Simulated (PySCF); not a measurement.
Input

```
{"job": {"kind": "uv", "xc": "B3LYP", "basis": "def2-SVPD", "nstates": 8, "ntriplets": 3}, "charge": 0, "multiplicity": 1}
O     -1.772679    -2.319564     0.287200
Si    -0.965921    -1.019674    -0.314919
Si    -2.353643     0.840215    -0.373335
Si     0.868496    -1.051247     1.070404
N      1.695665     0.466650     0.839786
Si     2.214222     1.249411    -0.610082
H     -2.589404    -2.639933    -0.085106
H     -0.636821    -1.371428    -1.721194
H     -3.476927     0.731518    -1.321765
H     -1.628760     2.056518    -0.748936
H     -3.004736     1.125420     0.913394
H      1.818186    -2.167995     0.874358
H      0.571591    -1.055202     2.514012
H      2.224035     0.752710     1.648090
H      1.091480     1.178786    -1.545144
H      2.541838     2.624956    -0.232476
H      3.396380     0.610889    -1.204197
```

Launched as:

```sh
OMP_NUM_THREADS=1 python probes_run.py task.json out
```

Geometry: GFN2-xTB.

Theory: B3LYP/def2-SVPD, SCF density, gas phase in PySCF.

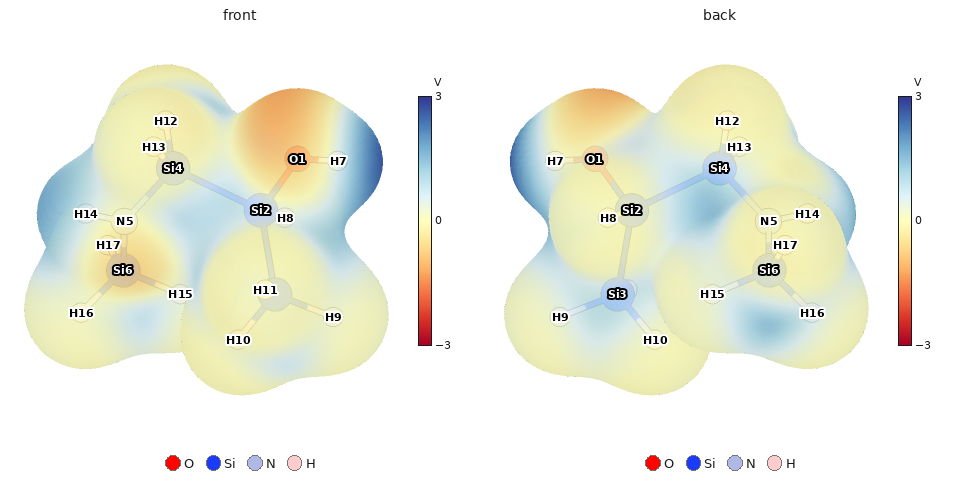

H11NOSi4. The molecular electrostatic potential painted on the density surface at 0.002 e/bohr³, seen from the front and from behind; the colour scale runs from red (negative) to blue (positive).

Where is the surface potential most negative and most positive?

Answer. The most negative region (about −1.1 V) lies over O1, the most positive (about +2.5 V) over H7. O1 is a likely acceptor of a hydrogen bond.

The TDDFT B3LYP/def2-SVPD run behind this (17 atoms in its input) took 91 s of wall time on one thread of Arm Neoverse N1, with a peak memory of 0.93 GiB. The host was shared with other jobs.
